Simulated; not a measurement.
# Zr₂CCl₂ MXene monolayer: how its atoms lie

Zr₂CCl₂ MXene monolayer; a = 3.410 Å in the plane. The picture shows the structure after relaxing cell and atoms with PBE with D3(BJ) dispersion.

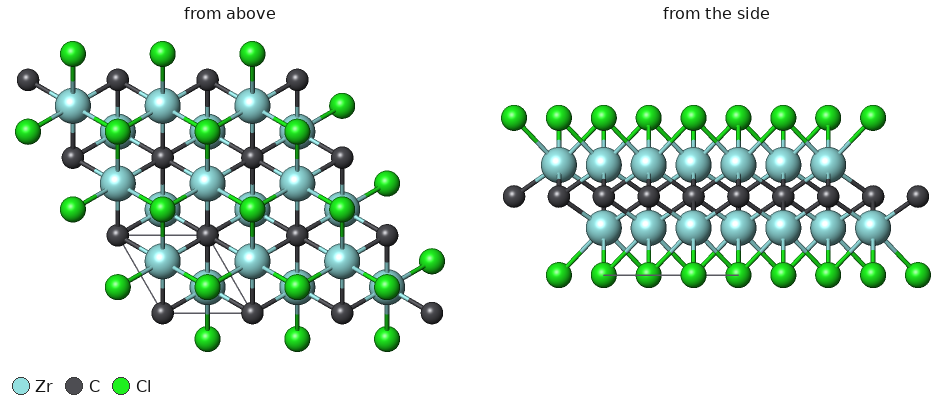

From bottom to top the planes hold Cl, Zr, C, Zr, Cl, and the layer measures 5.97 Å from the lowest to the highest nuclei. Around each Zr lie three C and three Cl, at the corners of a distorted octahedron, 2.30–2.66 Å away. Seen from above, the upper and lower neighbours of Zr show at different places, turned by about 60°, which tells the octahedron from a prism.

The run (cell relaxation, PBE-D3(BJ), Zr2CCl2, 5 atoms, k-mesh 12×12×1, cutoff 420 eV) took 83 s on 2 threads of Arm Neoverse V1, shared host.
